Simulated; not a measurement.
# Cr2PbO3: what the fields show

Input file:

```
crystal:
  lattice:
    - [-1.9710796432, 1.9710796432, 5.0520599198]
    - [1.9710796432, -1.9710796432, 5.0520599198]
    - [1.9710796432, 1.9710796432, -5.0520599198]
  atoms:
    - { symbol: Cr, position: [0.7070062342, 0.7070062342, 0.0], spin: 2.78 }
    - { symbol: Cr, position: [0.2929937658, 0.2929937658, 0.0], spin: 2.78 }
    - { symbol: Pb, position: [0.0, 0.0, 0.0] }
    - { symbol: O, position: [0.75, 0.25, 0.5] }
    - { symbol: O, position: [0.5, 0.5, 0.0] }
    - { symbol: O, position: [0.25, 0.75, 0.5] }
basis:
  ecutwfc: 420
kpoints:
  mp_grid: { grid: [12, 12, 12] }
  band_path:
    path:
      - [[0.0, 0.0, 0.0], [0.0, 0.0, 0.5], [0.25, 0.25, 0.25], [0.0, 0.5, 0.0], [0.0, 0.0, 0.0], [0.5, 0.5, -0.5], [0.28805497, 0.71194503, -0.28805497]]
      - [[-0.28805497, 0.28805497, 0.28805497], [0.0, 0.0, 0.0]]
      - [[0.0, 0.0, 0.5], [-0.07610994, 0.07610994, 0.5]]
      - [[0.5, 0.5, -0.07610994], [0.5, 0.5, -0.5]]
    npoints: 14
hamiltonian:
  xc: pbe
scf:
  occupations: { method: gaussian, width: 0.1 }
  n_extra_bands: 15
output:
  forces: true
  stress: true
  eigenvalues: true
  populations: true
  dos: { projected: true, de: 0.02, nscf_kmesh: { grid: [15, 15, 15] } }
  bader: true
  write_density: true
  write_potential: true
  elf: true
  volumetric_format: npy
magnetization:
  spin_polarized: true
```

Command:

```sh
dft run input.yaml --threads 1 --pin off --max-ram 2560MiB --backend cpu --events-out ev --progress --plain --runs-dir out
```

Below, planes, directions and counts refer to the conventional cell (a = 3.94 Å, b = 3.94 Å, c = 10.10 Å, α = 90.00°, β = 90.00°, γ = 90.00°).

Space group I4/mmm; a cell that goes back to a database of computed crystals (as listed there, or changed since), not necessarily the ambient phase; a generated structure, not necessarily the stable one; the SCF solution may not be the lowest one; the program warned that another magnetic order may lie lower; spin-polarised.

These are results of DFT PBE, scalar-relativistic, plane waves, PAW, not measurements.

In a PAW calculation such maps are meaningful between the atoms, not at the nuclei.

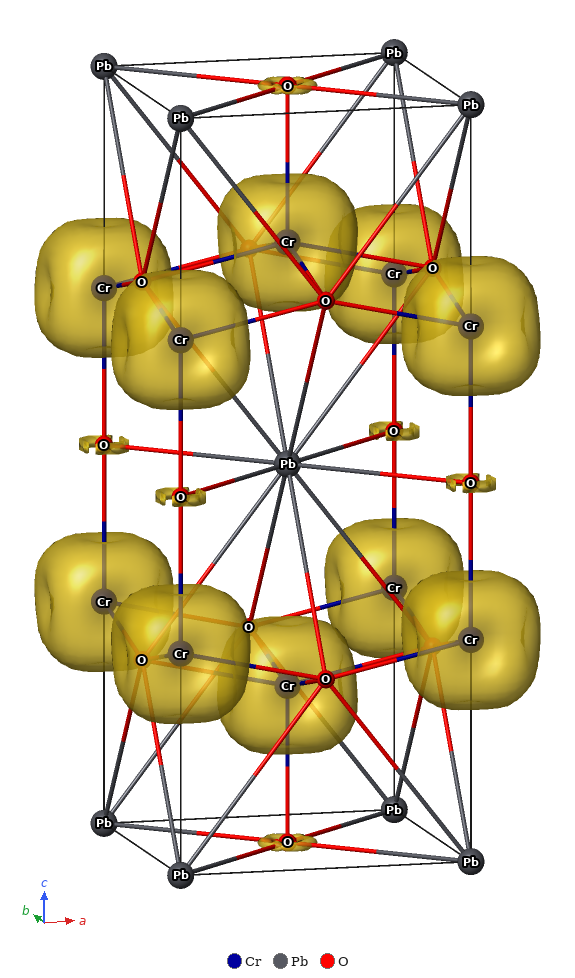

Figure 1. Isosurfaces of the spin density at +0.15 (yellow) and −0.15 e/Å³ (cyan), seen slightly off an axis. Sticks mark near contacts.

### Which atoms carry the moments, and with what signs?

The largest spin moments sit on Cr: +2.5 μB (×4) in one cell of 12 atoms, with smaller moments on O (up to +0.05 μB): parallel main moments (a ferromagnetic arrangement) in this solution. The cell of the calculation (6 atoms) carries 6.2 μB of net spin moment.

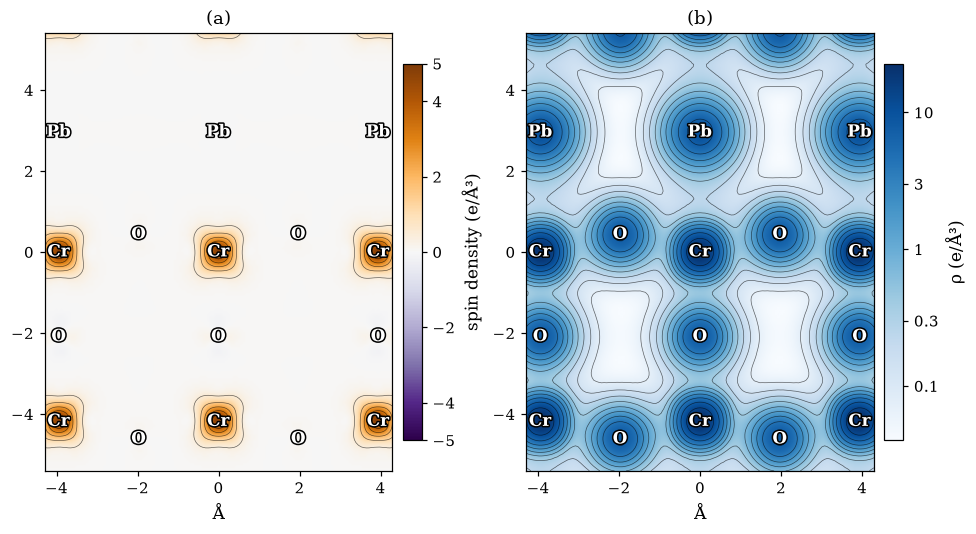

Figure 2. (a) magnetisation density (up minus down); (b) valence electron density on the (100) plane of the conventional cell.

### What does the map show?

Atoms in the plane: Cr, Pb and O. Cr–O (2.02 Å): ρ at the midpoint is about 0.56 e/Å³. Cr–O (2.09 Å): the density is about 0.48 e/Å³ at the midpoint. Pb–O (3.20 Å): ρ at the midpoint is about 0.12 e/Å³. Between the atoms the lowest density in this plane is 0.04 e/Å³.

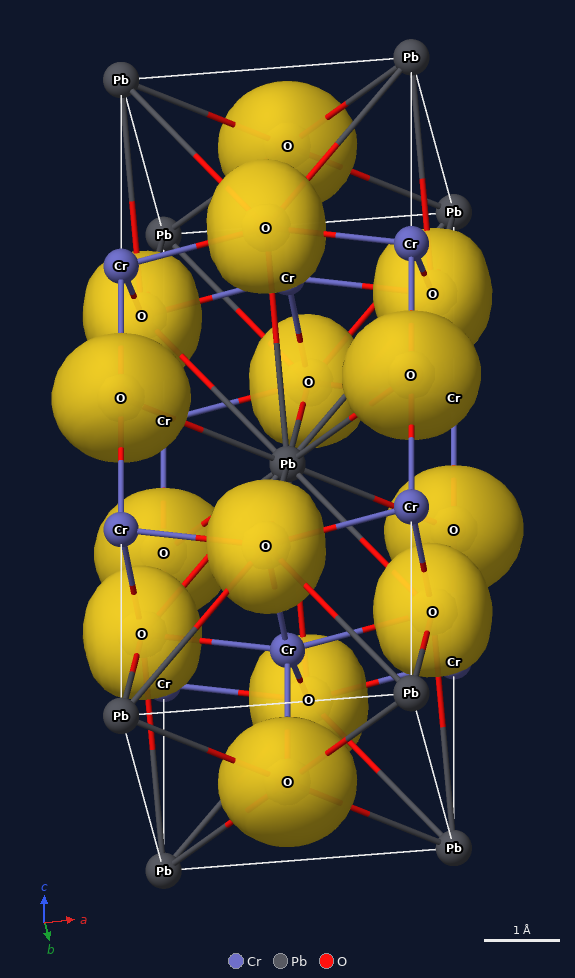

Figure 3. Isosurface of the electron localisation function at 0.65 (yellow), seen at an oblique angle. Core shells and regions of very low density are left out. Sticks mark near contacts.

### Where are the electrons localised?

At this value the surface marks out six regions wrapped around O (the valence shell of each), counted in one cell of 12 atoms. Regions shared between cells count once. Along the contacts the grid gives the following. Cr–O (2.02 Å): the ELF peaks at about 0.85 in the valence shell of O, 0.6 Å from its nucleus, and is about 0.15 at the midpoint (no shared electron pair shows on this line). Pb–O (2.79 Å): the ELF is about 0.10 at the midpoint: no localised pair shows between them.

### How much charge does the calculation move between the atoms?

Electrons move from Cr and Pb towards O. Bader charges: Cr +1.49, Pb +0.76 and O −1.24 e.

The PBE single point behind this (6 atoms in its input) took 4.6 min on one thread of Arm Neoverse V1, with a peak memory of 1.1 GiB. The host was shared, so the time is rough. The program was a development build.
